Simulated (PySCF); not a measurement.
# C$_{6}$H$_{11}$NOSi (SMILES C=C(C)C[C@H](C#N)O[SiH3]): what the fields show

```csv
atom,x (Å),y (Å),z (Å)
C,-2.2628,0.1692,-1.2924
C,-1.5972,0.2118,-0.1492
C,-1.5375,1.4268,0.7201
C,-0.8064,-0.9747,0.3370
C,0.6373,-0.9258,-0.2089
C,1.2814,-2.2051,0.0342
N,1.7913,-3.2060,0.2444
O,1.3468,0.1109,0.4027
Si,2.7860,0.7527,0.0019
H,-2.2909,-0.7176,-1.9037
H,-2.8134,1.0176,-1.6601
H,-2.0011,1.2186,1.6845
H,-0.4988,1.6977,0.9025
H,-2.0518,2.2654,0.2588
H,-0.7521,-0.9793,1.4270
H,-1.2665,-1.9056,-0.0006
H,0.6068,-0.7715,-1.3002
H,3.8652,-0.2261,0.1234
H,2.7448,1.2405,-1.3806
H,2.8139,1.8113,0.9969
```

Geometry: GFN2-xTB.

Method: PBE0/pcSseg-1, SCF density, gas phase, non-relativistic (PySCF).

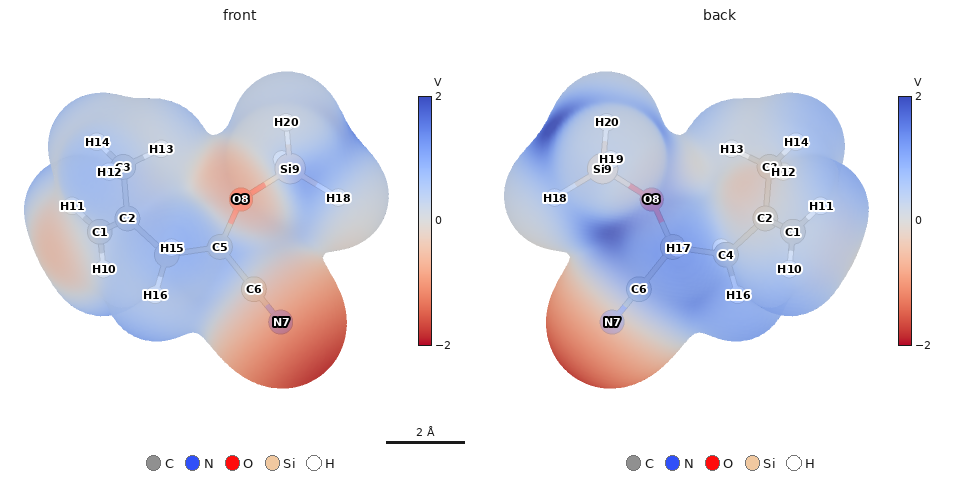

Figure 1. The electrostatic potential painted on the density surface at 0.002 e/bohr³, seen from the front and from behind; the colour scale runs from red (negative) to blue (positive).

> Which sites attract a positive test charge, and which a negative one?

A positive charge is drawn to the negative regions and a negative charge to the positive ones. The most negative region (about −1.7 V) lies over N7, the most positive (about +1.9 V) over Si9. N7 is a likely acceptor of a hydrogen bond.

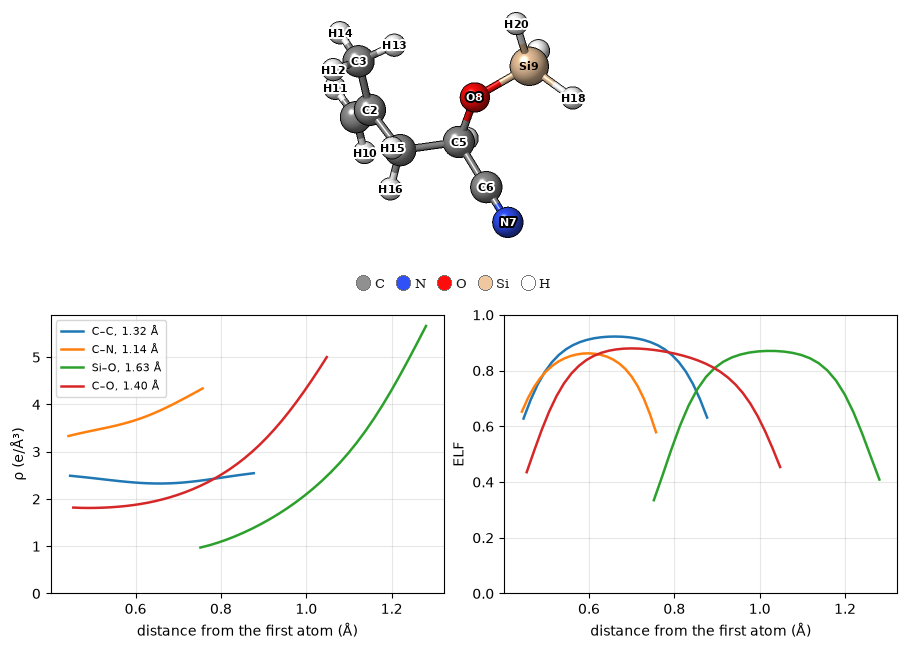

Figure 2. Electron density and ELF along straight lines between neighbouring atoms. The curves leave out the atomic cores. The structure is drawn too.

> What can be read from the curves?

C–C (1.32 Å): ρ at the midpoint is about 2.3 e/Å³; the ELF peaks at about 0.90 between the atoms (a short, multiple covalent bond).
C–N (1.14 Å): the density is about 3.6 e/Å³ at the midpoint; the ELF peaks at about 0.85 between the atoms; a multiple bond.
Si–O (1.63 Å): ρ is about 1.1 e/Å³ halfway; the ELF peaks at about 0.85 between the atoms; a short, strongly polar bond.
C–O (1.40 Å): ρ is about 2.1 e/Å³ halfway, with its minimum of 1.8 e/Å³ about 0.5 Å from C; the ELF peaks at about 0.90 between the atoms, as expected for a shared but strongly polarised pair.

The PBE0/pcSseg-1 NMR shielding run behind this (20 atoms in its input) took 70 s (wall time) on one thread of Arm Neoverse V1, with a peak memory of 0.97 GiB. The host was shared, so the time is rough.
